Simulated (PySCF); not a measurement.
**C5H8BNO2: runs on many settings**

Aim: see how C5H8BNO2 (`CB1OCC(C#N)CO1`) answers to the choice of functional, basis, grid and SCF options, and what happens with inputs that are wrong on purpose.

Programs: PySCF 2.14.0, with density-fitted response routines of our own. Each step states its level of theory. These are calculated values for one molecule in the gas phase, unless marked as measured. Atoms count from 0, in the outputs and in this text.

**1. The starting structure**

17 atoms, charge 0, multiplicity 1; geometry from: GFN2-xTB.

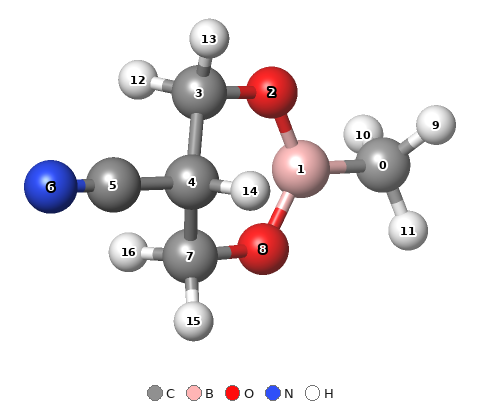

As it starts; carbon grey, boron pink, oxygen red, nitrogen blue, hydrogen white, atoms numbered.

**2. NMR shieldings: PBE0/pcSseg-1**

What the job is given:

```
{"job": {"kind": "nmr", "xc": "PBE0", "basis": "pcSseg-1"}, "charge": 0, "multiplicity": 1}
C      2.838867    -0.447407     0.254766
B      1.269194    -0.222265     0.189915
O      0.796926     1.003565    -0.169437
C     -0.584498     1.249815    -0.246666
C     -1.364411     0.344909     0.725871
C     -2.784241     0.519670     0.569313
N     -3.910426     0.655233     0.429830
C     -0.950891    -1.113633     0.453328
O      0.445883    -1.260456     0.502073
H      3.332044     0.364230     0.780940
H      3.263006    -0.477128    -0.745404
H      3.086905    -1.381247     0.748050
H     -0.928151     1.071693    -1.274520
H     -0.745090     2.306198    -0.003402
H     -1.079139     0.605242     1.752945
H     -1.379270    -1.782759     1.207785
H     -1.313706    -1.423629    -0.535834
```

With the program's defaults for keys left out, this is: GIAO PBE0/pcSseg-1 NMR shielding, non-relativistic, gas phase.

On the command line:

```sh
> OMP_NUM_THREADS=1 python probes_run.py task.json out
```

This one command runs all jobs of the session in turn.

The program printed:

```text
coarse grid: 14712 points
cycle   1  E = -424.7241878702  dE =  1.429e+00  |g| = 8.756e-01  |ddm| = 3.739e+00
cycle   2  E = -424.4561238596  dE =  2.681e-01  |g| = 1.461e+00  |ddm| = 1.870e+00
cycle   3  E = -424.8578045379  dE = -4.017e-01  |g| = 2.743e-01  |ddm| = 1.310e+00
cycle   4  E = -424.8725786911  dE = -1.477e-02  |g| = 8.558e-02  |ddm| = 2.195e-01
cycle   5  E = -424.8739522216  dE = -1.374e-03  |g| = 2.209e-02  |ddm| = 7.442e-02
cycle   6  E = -424.8740581164  dE = -1.059e-04  |g| = 3.985e-03  |ddm| = 1.813e-02
cycle   7  E = -424.8740616052  dE = -3.489e-06  |g| = 8.164e-04  |ddm| = 3.204e-03
final grid: 143632 points
cycle   8  E = -424.9459916206  dE = -3.567e-05  |g| = 1.237e-02  |ddm| = 2.818e-02
cycle   9  E = -424.9459653807  dE =  2.624e-05  |g| = 1.747e-02  |ddm| = 1.766e-02
cycle  10  E = -424.9460203386  dE = -5.496e-05  |g| = 1.390e-03  |ddm| = 1.075e-02
cycle  11  E = -424.9460207063  dE = -3.677e-07  |g| = 4.419e-04  |ddm| = 1.264e-03
cycle  12  E = -424.9460207378  dE = -3.152e-08  |g| = 2.152e-04  |ddm| = 4.070e-04
cycle  13  E = -424.9460207477  dE = -9.856e-09  |g| = 3.515e-05  |ddm| = 1.731e-04
cycle  14  E = -424.9460207480  dE = -2.678e-10  |g| = 9.275e-06  |ddm| = 3.716e-05
converged SCF energy = -424.9460207480

GIAO shielding tensors (ppm)
atom      isotropic    diamagn.    paramagn.     s11        s22        s33       span
  0 C      187.748     253.201     -65.453    181.381    182.981    198.882     17.501
  1 B       72.051     195.443    -123.392     50.382     72.569     93.201     42.820
  2 O      216.640     394.370    -177.730     97.588    218.084    334.249    236.661
  3 C      119.784     242.898    -123.114    101.338    106.241    151.773     50.436
  4 C      158.142     254.138     -95.996    148.260    153.803    172.363     24.103
  5 C       65.873     258.179    -192.306    -49.831    -47.406    294.856    344.687
  6 N      -40.261     339.513    -379.774   -212.122   -203.766    295.104    507.225
  7 C      119.762     242.863    -123.101    101.369    106.048    151.869     50.500
  8 O      213.261     393.967    -180.705     96.833    213.496    329.455    232.622
  9 H       31.553      29.839       1.713     27.257     29.535     37.867     10.610
 10 H       31.452      29.867       1.585     27.481     28.800     38.076     10.595
 11 H       31.628      29.980       1.648     27.038     29.998     37.847     10.809
 12 H       27.520      30.135      -2.615     23.178     27.120     32.262      9.084
 13 H       27.221      28.694      -1.473     22.418     27.478     31.766      9.348
 14 H       29.018      30.111      -1.093     25.370     27.941     33.744      8.374
 15 H       27.220      28.424      -1.203     22.423     27.474     31.765      9.342
 16 H       27.511      29.956      -2.445     23.196     27.096     32.240      9.044
```

It took 39 s on 1 thread of Arm Neoverse V1, shared host; peak memory 0.85 GiB.

Shifts follow as δ = σ(reference) − σ, with reference shieldings (ppm) from runs at the same level and on the same kind of geometry: 1H TMS 31.72, 13C TMS 186.9, 15N NH3 267.7, 17O H2O 336.1, 11B BF3·OEt2 100.1. The references are single molecules in the gas phase, so shifts against H2O, NH3, PH3, H3PO4 or CFCl3 are not on the usual liquid scales and can be off by tens of ppm. Atoms listed in one row are averaged.

| atoms | environment | σ (ppm) | δ (ppm) | δ scaled to CDCl3 |
| --- | --- | --- | --- | --- |
| C5 | nitrile carbon | 65.9 | 121.1 | 116.2 |
| C3, C7 | sp3 CH2 bonded to O | 119.8 | 67.2 | 63.6 |
| C4 | sp3 CH α to a nitrile | 158.1 | 28.8 | 26.2 |
| C0 | methyl carbon bonded to B | 187.7 | -0.8 | -2.7 |
| H13, H15 | hydrogen on an sp3 CH2 bonded to O | 27.22 | 4.50 | 4.34 |
| H12, H16 | hydrogen on an sp3 CH2 bonded to O | 27.52 | 4.20 | 4.07 |
| H14 | hydrogen on an sp3 CH α to a nitrile | 29.02 | 2.70 | 2.65 |
| H9, H10, H11 | hydrogen on a methyl carbon bonded to B | 31.54 | 0.17 | 0.27 |
| B1 | boron bonded to C, 2 O, in a 6-membered ring | 72.1 | 28.0 | – |
| O2, O8 | oxygen bonded to C, B, in a 6-membered ring | 215.0 | 121.1 | – |
| N6 | nitrile nitrogen | -40.3 | 308.0 | – |

The scaled column applies a straight-line fit of computed shieldings to shifts measured in CDCl3 (root-mean-square error 0.16 ppm for H, 1.9 ppm for C).

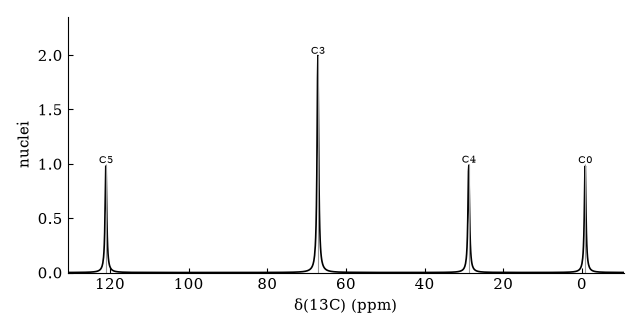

13C lines at the computed shifts, without couplings. Lines are broadened to a width of 0.49 ppm (Lorentzian).

The run also stored atomic charges by several schemes (e):

| atoms | Mulliken | IAO | Hirshfeld | ESP fit |
| --- | --- | --- | --- | --- |
| C0 | -0.52 | -0.60 | -0.20 | -0.86 |
| B1 | 0.59 | 0.49 | 0.25 | 0.90 |
| O2, O8 | -0.50 | -0.40 | -0.17 | -0.53 |
| C3, C7 | 0.18 | -0.04 | 0.02 | 0.10 |
| C4 | -0.46 | -0.19 | -0.01 | -0.05 |
| C5 | 0.15 | 0.14 | 0.09 | 0.22 |
| N6 | -0.23 | -0.23 | -0.22 | -0.41 |

ESP fit charges:

C0 -0.86; B1 0.90; O2 -0.53; C3 0.10; C4 -0.05; C5 0.22; N6 -0.41; C7 0.10; O8 -0.53; H9 0.19; H10 0.20; H11 0.19; H12 0.08; H13 0.09; H14 0.12; H15 0.09; H16 0.08

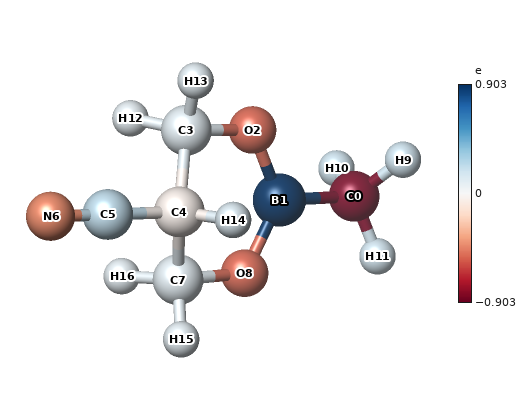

ESP fit charges, as colours on the atoms.

Mayer bond orders: C0–B1 1.04, B1–O2 1.14, O2–C3 0.89, C3–C4 0.99, C4–C5 0.99, C5–N6 3.07, C4–C7 0.99, C7–O8 0.89, O8–B1 1.14.

Ring of atoms B1, O2, C3, C4, C7, O8: NICS(0) -2.3, NICS(1) -1.9, NICS(1)zz 0.8 ppm (means of both faces; NICS(1) differs between them: -3.1 and -0.7). The ring holds saturated atoms, so no π current runs round it: these values come from its σ bonds, any local π bonds and neighbouring rings, and say nothing of aromaticity.

Orbitals, density, ELF and potential are computed afterwards from the orbital file.

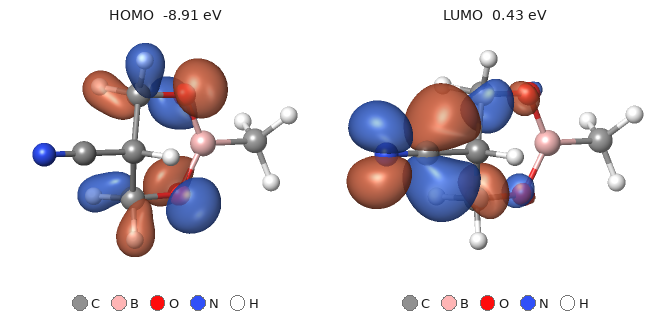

Frontier orbitals at PBE0/pcSseg-1; each surface holds 70 % of the orbital's density, blue and red mark the sign.

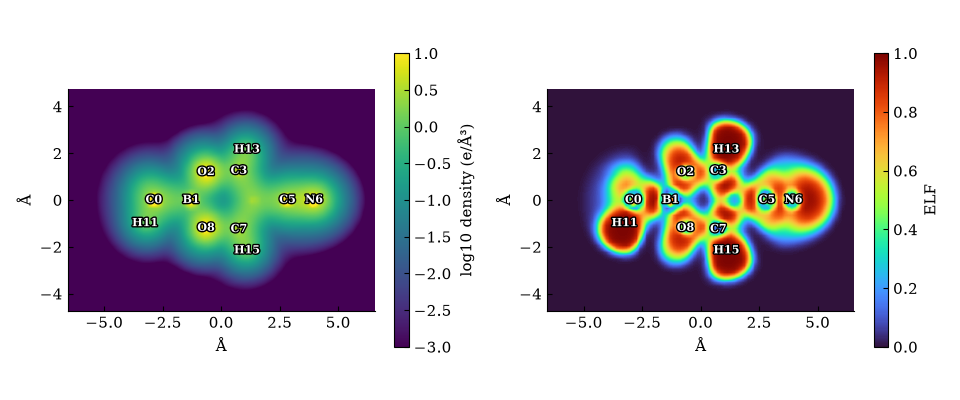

Density (left) and ELF (right) in a plane through or near 11 of the atoms.

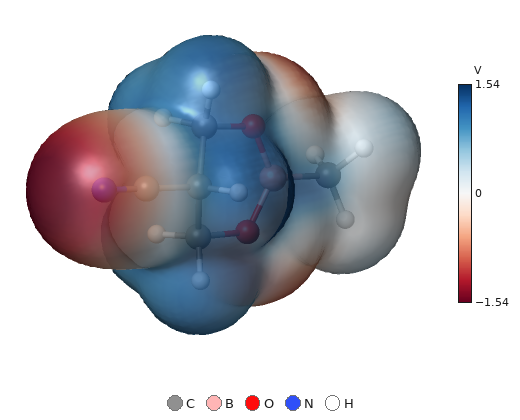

The potential that a unit positive charge feels on the 0.002 e/bohr³ surface, from -1.54 V near N6 to 1.41 V near H14.

**3. Excited states and response: PBE0/def2-SVPD**

The job, as its differences from that of step 2:

```diff
@@ -1,2 +1,2 @@
-{"job": {"kind": "nmr", "xc": "PBE0", "basis": "pcSseg-1"}, "charge": 0, "multiplicity": 1}
+{"job": {"kind": "uv", "xc": "PBE0", "basis": "def2-SVPD", "nstates": 6, "ntriplets": 2}, "charge": 0, "multiplicity": 1}
 C      2.838867    -0.447407     0.254766
```

Method: TDDFT PBE0/def2-SVPD, vertical, gas phase, core orbitals frozen in the response.

The program printed:

```text
coarse grid: 14712 points
cycle   1  E = -424.4877121882  dE =  1.356e+00  |g| = 8.403e-01  |ddm| = 8.412e+00
cycle   2  E = -424.2139914120  dE =  2.737e-01  |g| = 1.436e+00  |ddm| = 3.145e+00
cycle   3  E = -424.6182024589  dE = -4.042e-01  |g| = 2.568e-01  |ddm| = 2.105e+00
cycle   4  E = -424.6313496295  dE = -1.315e-02  |g| = 8.395e-02  |ddm| = 3.694e-01
cycle   5  E = -424.6327093192  dE = -1.360e-03  |g| = 2.237e-02  |ddm| = 1.337e-01
cycle   6  E = -424.6328243481  dE = -1.150e-04  |g| = 3.691e-03  |ddm| = 4.714e-02
cycle   7  E = -424.6328274545  dE = -3.106e-06  |g| = 7.923e-04  |ddm| = 8.518e-03
final grid: 143632 points
cycle   8  E = -424.7032565743  dE = -3.801e-05  |g| = 1.142e-02  |ddm| = 1.451e-01
cycle   9  E = -424.7032329860  dE =  2.359e-05  |g| = 1.613e-02  |ddm| = 3.742e-02
cycle  10  E = -424.7032827715  dE = -4.979e-05  |g| = 1.338e-03  |ddm| = 2.040e-02
cycle  11  E = -424.7032831407  dE = -3.692e-07  |g| = 3.945e-04  |ddm| = 2.564e-03
cycle  12  E = -424.7032831643  dE = -2.363e-08  |g| = 2.133e-04  |ddm| = 6.586e-04
cycle  13  E = -424.7032831742  dE = -9.859e-09  |g| = 3.543e-05  |ddm| = 3.286e-04
cycle  14  E = -424.7032831745  dE = -2.947e-10  |g| = 8.836e-06  |ddm| = 1.124e-04
converged SCF energy = -424.7032831745

Static polarisability (au): isotropic 79.680, principal 61.933 71.778 105.329

Singlet excitations
state   eV       nm        f      main configurations
  1   7.6579    161.9   0.00162   H-1->L 0.37, H-1->L+2 0.18, H->L 0.09
  2   7.7420    160.1   0.00001   H->L 0.85, H-1->L 0.10
  3   7.9447    156.1   0.00308   H-1->L 0.37, H-4->L+1 0.23, H-2->L+1 0.21
  4   7.9829    155.3   0.03057   H-1->L+1 0.49, H->L+1 0.11
  5   8.0750    153.5   0.00026   H-1->L+2 0.47, H-2->L+1 0.14, H-4->L+1 0.12
  6   8.2093    151.0   0.00237   H->L+1 0.86, H-1->L+1 0.11

Triplet excitations (Tamm-Dancoff, eV): 6.3811 6.9561
```

It took 68 s on 1 thread of Arm Neoverse V1, shared host; peak memory 1 GiB.

The orbitals next to the gap, with their largest atomic shares:

| orbital | eV | atoms |
| --- | --- | --- |
| HOMO−3 | -9.72 | C0 20 %, B1 12 %, O8 12 % |
| HOMO−2 | -9.53 | C0 20 %, N6 12 %, B1 11 % |
| HOMO−1 | -9.04 | O2 24 %, O8 23 %, N6 13 % |
| HOMO | -8.96 | O2 30 %, O8 29 %, C3 9 % |
| LUMO | -0.02 | B1 32 %, C5 9 %, C4 7 % |
| LUMO+1 | 0.40 | N6 37 %, C5 27 %, C4 10 % |
| LUMO+2 | 0.55 | N6 20 %, C5 19 %, O8 9 % |

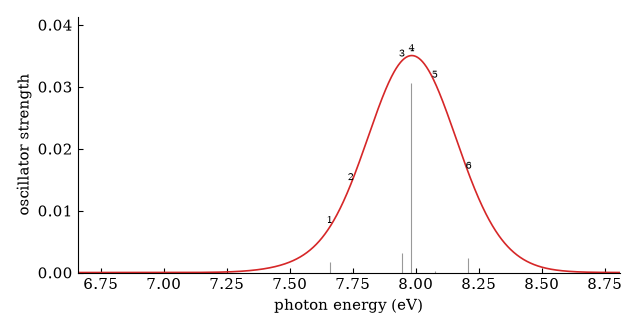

Absorption spectrum from the 6 singlet states computed; above the last one it falls off for lack of states. Lines are broadened to a width of 0.40 eV (Gaussian).

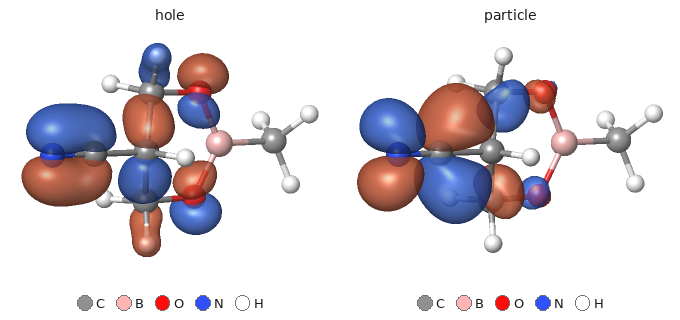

Leading natural transition orbitals of singlet state 4: the electron leaves the hole (left) for the particle orbital (right).

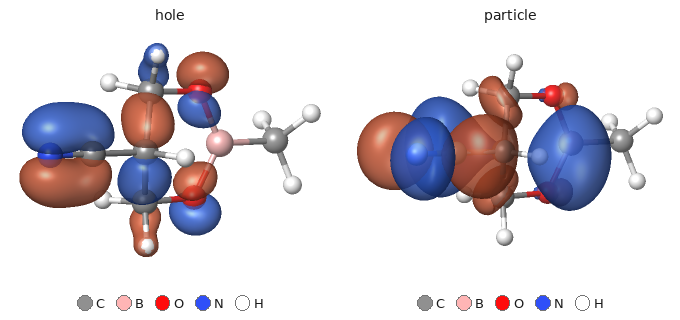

Leading natural transition orbitals of singlet state 1: the electron leaves the hole (left) for the particle orbital (right).

Further results of this job:

```csv
property,computed
dipole moment (D),1.78
polarisability (Å³),11.81
HOMO–LUMO gap (eV),8.94
−ε(HOMO) (eV),8.96
```

(Continued in part 2 of 2.)
